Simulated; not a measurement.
# Molecular dynamics, with input and output: GaNH₅Cl (part 1 of 3)

System: GaNH₅Cl.
Method: RHF/def2-SVP.

It belongs to a series of runs on one base structure; here: dynamics from the highest image of the converged band. Figures and captions count atoms from 1; the log counts them from 0 in places.

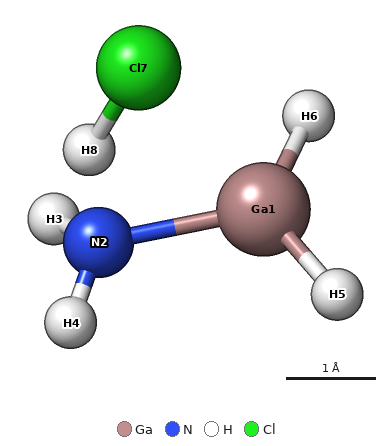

Fig. 1: The starting structure (ball-and-stick view, seen at a tilt; atoms are numbered from 1 in the order of the input). Sticks mark near contacts.

### Input file
```yaml
crystal:
  periodic: [false, false, false]
  atoms:
    - { symbol: Ga, position_ang: [-0.003467, -0.021612, 0.160028] }
    - { symbol: "N", position_ang: [-0.022179, 0.108738, 2.068026] }
    - { symbol: H, position_ang: [-0.798655, -0.290793, 2.567732] }
    - { symbol: H, position_ang: [0.824613, -0.101292, 2.569138] }
    - { symbol: H, position_ang: [1.413862, -0.02883, -0.494751] }
    - { symbol: H, position_ang: [-1.378807, -0.351896, -0.501072] }
    - { symbol: Cl, position_ang: [-0.325334, 2.734265, 0.963163] }
    - { symbol: H, position_ang: [-0.198431, 1.624421, 1.811937] }
basis:
  gaussian: { orbitals: def2-SVP }
hamiltonian:
  xc: hf
md:
  timestep: 0.5
  n_steps: 200
  ensemble: nve
  temperature: 300.0
  initial_velocities: maxwell_boltzmann
  seed: 5556
```

Launch command:
```bash
dft run input.yaml --threads 1 --pin off --max-ram 2048MiB --backend cpu --events-out ev --progress --plain --runs-dir out
```

### The program's output
```
Engine: dft, aarch64-unknown-linux-gnu
Functional definition: HF
  exchange = exact_x
  correlation = 0
944 factors; integrals over basis functions are off by at most 5.6e-4 eV
mean field evaluation 1: about -66385.0884 eV, gradient 2.9e1 eV
mean field evaluation 2: about -66385.1226 eV, gradient 2.9e1 eV
mean field evaluation 4: about -66387.0699 eV, gradient 2.7e0 eV
mean field evaluation 8: about -66387.0951 eV, gradient 1.4e-1 eV
mean field -66387.09523181 eV, -2439.6807509796 hartree, gradient 5.9e-5 eV, S^2 0.000000; 0 other end points of the search recorded, 0 dependent functions left out
the calculation of the forces begins
reference -66387.09523181 eV, -2439.6807509796 hartree; 30, 30 occupied and 59, 59 virtual orbitals, 944 factors
md step     0: t =     0.00 fs  T =   300.0 K  F+E_penalty+E_count = -66387.09523181 eV  E_kin = 0.232668 eV  conserved = -66386.86256381 eV  (35 SCF iters)
these checks for a lower state are left out or cut short: starts, cluster_reference, orbital_swaps, neighbouring_geometries, increment
944 factors; integrals over basis functions are off by at most 5.6e-4 eV
mean field evaluation 16: about -66387.0876 eV, gradient 1.8e-4 eV
mean field -66387.08762144 eV, -2439.6804713037 hartree, gradient 2.5e-5 eV, S^2 0.000000; 0 other end points of the search recorded, 0 dependent functions left out
the calculation of the forces begins
reference -66387.08762144 eV, -2439.6804713037 hartree; 30, 30 occupied and 59, 59 virtual orbitals, 944 factors
md step     1: t =     0.50 fs  T =   290.4 K  F+E_penalty+E_count = -66387.08762144 eV  E_kin = 0.225220 eV  conserved = -66386.86240131 eV  (33 SCF iters)
[... from here on the SCF iterations and repeated set-up lines of each step are left out, up to the last step ...]
md step     2: t =     1.00 fs  T =   264.8 K  F+E_penalty+E_count = -66387.06740938 eV  E_kin = 0.205404 eV  conserved = -66386.86200494 eV  (34 SCF iters)
md step     3: t =     1.50 fs  T =   231.1 K  F+E_penalty+E_count = -66387.04080340 eV  E_kin = 0.179267 eV  conserved = -66386.86153620 eV  (27 SCF iters)
md step     4: t =     2.00 fs  T =   198.7 K  F+E_penalty+E_count = -66387.01521719 eV  E_kin = 0.154071 eV  conserved = -66386.86114609 eV  (27 SCF iters)
md step     5: t =     2.50 fs  T =   175.2 K  F+E_penalty+E_count = -66386.99684139 eV  E_kin = 0.135899 eV  conserved = -66386.86094250 eV  (25 SCF iters)
md step     6: t =     3.00 fs  T =   164.9 K  F+E_penalty+E_count = -66386.98890208 eV  E_kin = 0.127928 eV  conserved = -66386.86097414 eV  (26 SCF iters)
md step     7: t =     3.50 fs  T =   167.2 K  F+E_penalty+E_count = -66386.99089705 eV  E_kin = 0.129677 eV  conserved = -66386.86122006 eV  (28 SCF iters)
md step     8: t =     4.00 fs  T =   177.2 K  F+E_penalty+E_count = -66386.99897621 eV  E_kin = 0.137392 eV  conserved = -66386.86158408 eV  (29 SCF iters)
md step     9: t =     4.50 fs  T =   187.7 K  F+E_penalty+E_count = -66387.00751371 eV  E_kin = 0.145604 eV  conserved = -66386.86190992 eV  (28 SCF iters)
md step    10: t =     5.00 fs  T =   192.8 K  F+E_penalty+E_count = -66387.01157679 eV  E_kin = 0.149543 eV  conserved = -66386.86203397 eV  (27 SCF iters)
md step    11: t =     5.50 fs  T =   190.2 K  F+E_penalty+E_count = -66387.00940435 eV  E_kin = 0.147526 eV  conserved = -66386.86187823 eV  (27 SCF iters)
md step    12: t =     6.00 fs  T =   183.0 K  F+E_penalty+E_count = -66387.00348872 eV  E_kin = 0.141958 eV  conserved = -66386.86153056 eV  (28 SCF iters)
md step    13: t =     6.50 fs  T =   177.8 K  F+E_penalty+E_count = -66386.99913374 eV  E_kin = 0.137907 eV  conserved = -66386.86122625 eV  (27 SCF iters)
md step    14: t =     7.00 fs  T =   180.1 K  F+E_penalty+E_count = -66387.00087442 eV  E_kin = 0.139679 eV  conserved = -66386.86119590 eV  (27 SCF iters)
md step    15: t =     7.50 fs  T =   190.3 K  F+E_penalty+E_count = -66387.00905564 eV  E_kin = 0.147574 eV  conserved = -66386.86148169 eV  (27 SCF iters)
md step    16: t =     8.00 fs  T =   202.8 K  F+E_penalty+E_count = -66387.01921862 eV  E_kin = 0.157319 eV  conserved = -66386.86189968 eV  (27 SCF iters)
md step    17: t =     8.50 fs  T =   209.7 K  F+E_penalty+E_count = -66387.02484478 eV  E_kin = 0.162661 eV  conserved = -66386.86218375 eV  (34 SCF iters)
md step    18: t =     9.00 fs  T =   205.3 K  F+E_penalty+E_count = -66387.02137810 eV  E_kin = 0.159209 eV  conserved = -66386.86216906 eV  (34 SCF iters)
md step    19: t =     9.50 fs  T =   189.5 K  F+E_penalty+E_count = -66387.00882345 eV  E_kin = 0.146960 eV  conserved = -66386.86186343 eV  (34 SCF iters)
md step    20: t =    10.00 fs  T =   168.1 K  F+E_penalty+E_count = -66386.99175475 eV  E_kin = 0.130359 eV  conserved = -66386.86139532 eV  (34 SCF iters)
md step    21: t =    10.50 fs  T =   150.1 K  F+E_penalty+E_count = -66386.97737723 eV  E_kin = 0.116447 eV  conserved = -66386.86092994 eV  (27 SCF iters)
md step    22: t =    11.00 fs  T =   144.9 K  F+E_penalty+E_count = -66386.97296096 eV  E_kin = 0.112362 eV  conserved = -66386.86059897 eV  (28 SCF iters)
md step    23: t =    11.50 fs  T =   158.9 K  F+E_penalty+E_count = -66386.98372379 eV  E_kin = 0.123250 eV  conserved = -66386.86047398 eV  (39 SCF iters)
md step    24: t =    12.00 fs  T =   194.8 K  F+E_penalty+E_count = -66387.01166719 eV  E_kin = 0.151107 eV  conserved = -66386.86056021 eV  (35 SCF iters)
md step    25: t =    12.50 fs  T =   251.0 K  F+E_penalty+E_count = -66387.05550062 eV  E_kin = 0.194699 eV  conserved = -66386.86080203 eV  (35 SCF iters)
md step    26: t =    13.00 fs  T =   323.0 K  F+E_penalty+E_count = -66387.11158513 eV  E_kin = 0.250487 eV  conserved = -66386.86109852 eV  (35 SCF iters)
md step    27: t =    13.50 fs  T =   405.2 K  F+E_penalty+E_count = -66387.17562202 eV  E_kin = 0.314278 eV  conserved = -66386.86134415 eV  (35 SCF iters)
md step    28: t =    14.00 fs  T =   493.7 K  F+E_penalty+E_count = -66387.24440193 eV  E_kin = 0.382889 eV  conserved = -66386.86151264 eV  (34 SCF iters)
md step    29: t =    14.50 fs  T =   586.1 K  F+E_penalty+E_count = -66387.31632860 eV  E_kin = 0.454571 eV  conserved = -66386.86175797 eV  (33 SCF iters)
md step    30: t =    15.00 fs  T =   679.2 K  F+E_penalty+E_count = -66387.38922369 eV  E_kin = 0.526771 eV  conserved = -66386.86245318 eV  (33 SCF iters)
md step    31: t =    15.50 fs  T =   762.2 K  F+E_penalty+E_count = -66387.45511552 eV  E_kin = 0.591141 eV  conserved = -66386.86397433 eV  (34 SCF iters)
md step    32: t =    16.00 fs  T =   811.4 K  F+E_penalty+E_count = -66387.49540136 eV  E_kin = 0.629258 eV  conserved = -66386.86614301 eV  (32 SCF iters)
md step    33: t =    16.50 fs  T =   795.5 K  F+E_penalty+E_count = -66387.48457999 eV  E_kin = 0.616995 eV  conserved = -66386.86758465 eV  (32 SCF iters)
md step    34: t =    17.00 fs  T =   702.2 K  F+E_penalty+E_count = -66387.41072220 eV  E_kin = 0.544620 eV  conserved = -66386.86610233 eV  (33 SCF iters)
md step    35: t =    17.50 fs  T =   571.6 K  F+E_penalty+E_count = -66387.30465720 eV  E_kin = 0.443284 eV  conserved = -66386.86137308 eV  (33 SCF iters)
md step    36: t =    18.00 fs  T =   492.3 K  F+E_penalty+E_count = -66387.23933358 eV  E_kin = 0.381771 eV  conserved = -66386.85756231 eV  (35 SCF iters)
md step    37: t =    18.50 fs  T =   529.3 K  F+E_penalty+E_count = -66387.26967880 eV  E_kin = 0.410505 eV  conserved = -66386.85917400 eV  (35 SCF iters)
md step    38: t =    19.00 fs  T =   655.4 K  F+E_penalty+E_count = -66387.37255527 eV  E_kin = 0.508328 eV  conserved = -66386.86422758 eV  (34 SCF iters)
md step    39: t =    19.50 fs  T =   780.6 K  F+E_penalty+E_count = -66387.47293407 eV  E_kin = 0.605414 eV  conserved = -66386.86752006 eV  (33 SCF iters)
md step    40: t =    20.00 fs  T =   836.4 K  F+E_penalty+E_count = -66387.51607371 eV  E_kin = 0.648677 eV  conserved = -66386.86739698 eV  (35 SCF iters)
md step    41: t =    20.50 fs  T =   812.9 K  F+E_penalty+E_count = -66387.49588267 eV  E_kin = 0.630445 eV  conserved = -66386.86543767 eV  (34 SCF iters)
md step    42: t =    21.00 fs  T =   738.5 K  F+E_penalty+E_count = -66387.43613624 eV  E_kin = 0.572762 eV  conserved = -66386.86337413 eV  (34 SCF iters)
md step    43: t =    21.50 fs  T =   649.1 K  F+E_penalty+E_count = -66387.36537317 eV  E_kin = 0.503434 eV  conserved = -66386.86193960 eV  (35 SCF iters)
md step    44: t =    22.00 fs  T =   571.9 K  F+E_penalty+E_count = -66387.30469522 eV  E_kin = 0.443554 eV  conserved = -66386.86114158 eV  (35 SCF iters)
md step    45: t =    22.50 fs  T =   523.2 K  F+E_penalty+E_count = -66387.26645957 eV  E_kin = 0.405735 eV  conserved = -66386.86072422 eV  (36 SCF iters)
md step    46: t =    23.00 fs  T =   511.9 K  F+E_penalty+E_count = -66387.25744349 eV  E_kin = 0.396992 eV  conserved = -66386.86045109 eV  (36 SCF iters)
md step    47: t =    23.50 fs  T =   543.9 K  F+E_penalty+E_count = -66387.28207036 eV  E_kin = 0.421820 eV  conserved = -66386.86025048 eV  (35 SCF iters)
md step    48: t =    24.00 fs  T =   622.8 K  F+E_penalty+E_count = -66387.34330572 eV  E_kin = 0.483022 eV  conserved = -66386.86028378 eV  (36 SCF iters)
md step    49: t =    24.50 fs  T =   746.9 K  F+E_penalty+E_count = -66387.44018421 eV  E_kin = 0.579265 eV  conserved = -66386.86091924 eV  (36 SCF iters)
md step    50: t =    25.00 fs  T =   902.5 K  F+E_penalty+E_count = -66387.56249556 eV  E_kin = 0.699922 eV  conserved = -66386.86257358 eV  (35 SCF iters)
md step    51: t =    25.50 fs  T =  1057.1 K  F+E_penalty+E_count = -66387.68522462 eV  E_kin = 0.819830 eV  conserved = -66386.86539458 eV  (35 SCF iters)
md step    52: t =    26.00 fs  T =  1159.1 K  F+E_penalty+E_count = -66387.76771892 eV  E_kin = 0.898955 eV  conserved = -66386.86876440 eV  (35 SCF iters)
md step    53: t =    26.50 fs  T =  1153.2 K  F+E_penalty+E_count = -66387.76510461 eV  E_kin = 0.894405 eV  conserved = -66386.87069969 eV  (35 SCF iters)
md step    54: t =    27.00 fs  T =  1019.9 K  F+E_penalty+E_count = -66387.65919719 eV  E_kin = 0.790955 eV  conserved = -66386.86824212 eV  (34 SCF iters)
md step    55: t =    27.50 fs  T =   822.2 K  F+E_penalty+E_count = -66387.49865740 eV  E_kin = 0.637647 eV  conserved = -66386.86101036 eV  (34 SCF iters)
md step    56: t =    28.00 fs  T =   697.0 K  F+E_penalty+E_count = -66387.39580484 eV  E_kin = 0.540528 eV  conserved = -66386.85527653 eV  (35 SCF iters)
md step    57: t =    28.50 fs  T =   743.4 K  F+E_penalty+E_count = -66387.43429171 eV  E_kin = 0.576561 eV  conserved = -66386.85773100 eV  (35 SCF iters)
md step    58: t =    29.00 fs  T =   920.9 K  F+E_penalty+E_count = -66387.57917681 eV  E_kin = 0.714244 eV  conserved = -66386.86493314 eV  (34 SCF iters)
md step    59: t =    29.50 fs  T =  1099.3 K  F+E_penalty+E_count = -66387.72191906 eV  E_kin = 0.852610 eV  conserved = -66386.86930885 eV  (34 SCF iters)
md step    60: t =    30.00 fs  T =  1183.0 K  F+E_penalty+E_count = -66387.78663244 eV  E_kin = 0.917519 eV  conserved = -66386.86911298 eV  (34 SCF iters)
md step    61: t =    30.50 fs  T =  1156.5 K  F+E_penalty+E_count = -66387.76370346 eV  E_kin = 0.896969 eV  conserved = -66386.86673420 eV  (34 SCF iters)
md step    62: t =    31.00 fs  T =  1052.9 K  F+E_penalty+E_count = -66387.68084258 eV  E_kin = 0.816598 eV  conserved = -66386.86424455 eV  (34 SCF iters)
md step    63: t =    31.50 fs  T =   915.5 K  F+E_penalty+E_count = -66387.57235577 eV  E_kin = 0.710021 eV  conserved = -66386.86233459 eV  (35 SCF iters)
md step    64: t =    32.00 fs  T =   780.9 K  F+E_penalty+E_count = -66387.46665437 eV  E_kin = 0.605672 eV  conserved = -66386.86098225 eV  (36 SCF iters)
md step    65: t =    32.50 fs  T =   676.6 K  F+E_penalty+E_count = -66387.38481991 eV  E_kin = 0.524757 eV  conserved = -66386.86006314 eV  (35 SCF iters)
md step    66: t =    33.00 fs  T =   621.4 K  F+E_penalty+E_count = -66387.34150929 eV  E_kin = 0.481957 eV  conserved = -66386.85955216 eV  (27 SCF iters)
md step    67: t =    33.50 fs  T =   625.9 K  F+E_penalty+E_count = -66387.34492755 eV  E_kin = 0.485447 eV  conserved = -66386.85948050 eV  (27 SCF iters)
md step    68: t =    34.00 fs  T =   691.6 K  F+E_penalty+E_count = -66387.39623188 eV  E_kin = 0.536357 eV  conserved = -66386.85987483 eV  (38 SCF iters)
md step    69: t =    34.50 fs  T =   810.2 K  F+E_penalty+E_count = -66387.48914226 eV  E_kin = 0.628342 eV  conserved = -66386.86080015 eV  (35 SCF iters)
md step    70: t =    35.00 fs  T =   962.8 K  F+E_penalty+E_count = -66387.60918445 eV  E_kin = 0.746739 eV  conserved = -66386.86244509 eV  (36 SCF iters)
md step    71: t =    35.50 fs  T =  1117.2 K  F+E_penalty+E_count = -66387.73153581 eV  E_kin = 0.866494 eV  conserved = -66386.86504230 eV  (35 SCF iters)
md step    72: t =    36.00 fs  T =  1225.8 K  F+E_penalty+E_count = -66387.81906464 eV  E_kin = 0.950698 eV  conserved = -66386.86836625 eV  (35 SCF iters)
md step    73: t =    36.50 fs  T =  1234.6 K  F+E_penalty+E_count = -66387.82829772 eV  E_kin = 0.957530 eV  conserved = -66386.87076820 eV  (35 SCF iters)
md step    74: t =    37.00 fs  T =  1118.4 K  F+E_penalty+E_count = -66387.73625085 eV  E_kin = 0.867351 eV  conserved = -66386.86889939 eV  (35 SCF iters)
md step    75: t =    37.50 fs  T =   935.4 K  F+E_penalty+E_count = -66387.58676011 eV  E_kin = 0.725476 eV  conserved = -66386.86128362 eV  (35 SCF iters)
md step    76: t =    38.00 fs  T =   833.1 K  F+E_penalty+E_count = -66387.50063745 eV  E_kin = 0.646133 eV  conserved = -66386.85450447 eV  (35 SCF iters)
md step    77: t =    38.50 fs  T =   926.3 K  F+E_penalty+E_count = -66387.57596471 eV  E_kin = 0.718423 eV  conserved = -66386.85754163 eV  (35 SCF iters)
md step    78: t =    39.00 fs  T =  1162.6 K  F+E_penalty+E_count = -66387.76848308 eV  E_kin = 0.901681 eV  conserved = -66386.86680163 eV  (35 SCF iters)
md step    79: t =    39.50 fs  T =  1375.9 K  F+E_penalty+E_count = -66387.93932834 eV  E_kin = 1.067120 eV  conserved = -66386.87220874 eV  (35 SCF iters)
md step    80: t =    40.00 fs  T =  1449.3 K  F+E_penalty+E_count = -66387.99536028 eV  E_kin = 1.124053 eV  conserved = -66386.87130736 eV  (35 SCF iters)
md step    81: t =    40.50 fs  T =  1377.0 K  F+E_penalty+E_count = -66387.93540207 eV  E_kin = 1.067981 eV  conserved = -66386.86742083 eV  (35 SCF iters)
md step    82: t =    41.00 fs  T =  1219.3 K  F+E_penalty+E_count = -66387.80920243 eV  E_kin = 0.945636 eV  conserved = -66386.86356653 eV  (34 SCF iters)
md step    83: t =    41.50 fs  T =  1045.8 K  F+E_penalty+E_count = -66387.67201998 eV  E_kin = 0.811080 eV  conserved = -66386.86094040 eV  (35 SCF iters)
md step    84: t =    42.00 fs  T =   907.8 K  F+E_penalty+E_count = -66387.56367956 eV  E_kin = 0.704071 eV  conserved = -66386.85960827 eV  (36 SCF iters)
md step    85: t =    42.50 fs  T =   833.1 K  F+E_penalty+E_count = -66387.50532784 eV  E_kin = 0.646113 eV  conserved = -66386.85921518 eV  (36 SCF iters)
md step    86: t =    43.00 fs  T =   830.7 K  F+E_penalty+E_count = -66387.50366762 eV  E_kin = 0.644288 eV  conserved = -66386.85937974 eV  (28 SCF iters)
md step    87: t =    43.50 fs  T =   897.9 K  F+E_penalty+E_count = -66387.55627911 eV  E_kin = 0.696361 eV  conserved = -66386.85991819 eV  (28 SCF iters)
md step    88: t =    44.00 fs  T =  1023.1 K  F+E_penalty+E_count = -66387.65440186 eV  E_kin = 0.793476 eV  conserved = -66386.86092587 eV  (35 SCF iters)
md step    89: t =    44.50 fs  T =  1185.1 K  F+E_penalty+E_count = -66387.78184609 eV  E_kin = 0.919134 eV  conserved = -66386.86271177 eV  (36 SCF iters)
md step    90: t =    45.00 fs  T =  1348.2 K  F+E_penalty+E_count = -66387.91115752 eV  E_kin = 1.045625 eV  conserved = -66386.86553272 eV  (35 SCF iters)
md step    91: t =    45.50 fs  T =  1460.2 K  F+E_penalty+E_count = -66388.00143316 eV  E_kin = 1.132448 eV  conserved = -66386.86898546 eV  (37 SCF iters)
md step    92: t =    46.00 fs  T =  1464.8 K  F+E_penalty+E_count = -66388.00713531 eV  E_kin = 1.136057 eV  conserved = -66386.87107825 eV  (35 SCF iters)
md step    93: t =    46.50 fs  T =  1342.8 K  F+E_penalty+E_count = -66387.90981404 eV  E_kin = 1.041442 eV  conserved = -66386.86837158 eV  (35 SCF iters)
md step    94: t =    47.00 fs  T =  1166.1 K  F+E_penalty+E_count = -66387.76468504 eV  E_kin = 0.904391 eV  conserved = -66386.86029432 eV  (35 SCF iters)
md step    95: t =    47.50 fs  T =  1086.6 K  F+E_penalty+E_count = -66387.69730672 eV  E_kin = 0.842710 eV  conserved = -66386.85459696 eV  (35 SCF iters)
md step    96: t =    48.00 fs  T =  1200.0 K  F+E_penalty+E_count = -66387.78974614 eV  E_kin = 0.930703 eV  conserved = -66386.85904271 eV  (36 SCF iters)
md step    97: t =    48.50 fs  T =  1431.1 K  F+E_penalty+E_count = -66387.97796452 eV  E_kin = 1.109918 eV  conserved = -66386.86804680 eV  (34 SCF iters)
md step    98: t =    49.00 fs  T =  1616.6 K  F+E_penalty+E_count = -66388.12589876 eV  E_kin = 1.253750 eV  conserved = -66386.87214887 eV  (34 SCF iters)
md step    99: t =    49.50 fs  T =  1662.3 K  F+E_penalty+E_count = -66388.15948063 eV  E_kin = 1.289227 eV  conserved = -66386.87025370 eV  (34 SCF iters)
md step   100: t =    50.00 fs  T =  1582.8 K  F+E_penalty+E_count = -66388.09365280 eV  E_kin = 1.227574 eV  conserved = -66386.86607853 eV  (34 SCF iters)
md step   101: t =    50.50 fs  T =  1445.8 K  F+E_penalty+E_count = -66387.98381757 eV  E_kin = 1.121300 eV  conserved = -66386.86251725 eV  (34 SCF iters)
md step   102: t =    51.00 fs  T =  1316.4 K  F+E_penalty+E_count = -66387.88148499 eV  E_kin = 1.020969 eV  conserved = -66386.86051564 eV  (35 SCF iters)
md step   103: t =    51.50 fs  T =  1234.4 K  F+E_penalty+E_count = -66387.81715935 eV  E_kin = 0.957324 eV  conserved = -66386.85983536 eV  (35 SCF iters)
md step   104: t =    52.00 fs  T =  1214.6 K  F+E_penalty+E_count = -66387.80189707 eV  E_kin = 0.942021 eV  conserved = -66386.85987565 eV  (34 SCF iters)
md step   105: t =    52.50 fs  T =  1257.4 K  F+E_penalty+E_count = -66387.83540941 eV  E_kin = 0.975216 eV  conserved = -66386.86019359 eV  (34 SCF iters)
md step   106: t =    53.00 fs  T =  1356.2 K  F+E_penalty+E_count = -66387.91252553 eV  E_kin = 1.051816 eV  conserved = -66386.86070993 eV  (35 SCF iters)
md step   107: t =    53.50 fs  T =  1499.4 K  F+E_penalty+E_count = -66388.02457038 eV  E_kin = 1.162892 eV  conserved = -66386.86167807 eV  (33 SCF iters)
md step   108: t =    54.00 fs  T =  1666.5 K  F+E_penalty+E_count = -66388.15597719 eV  E_kin = 1.292467 eV  conserved = -66386.86351010 eV  (33 SCF iters)
```

Timing: the run behind this (8 atoms in its input) took 4.6 min of wall time on one thread of Arm Neoverse V2, with a peak memory of 0.17 GiB. The host was shared, and the program was a development build.
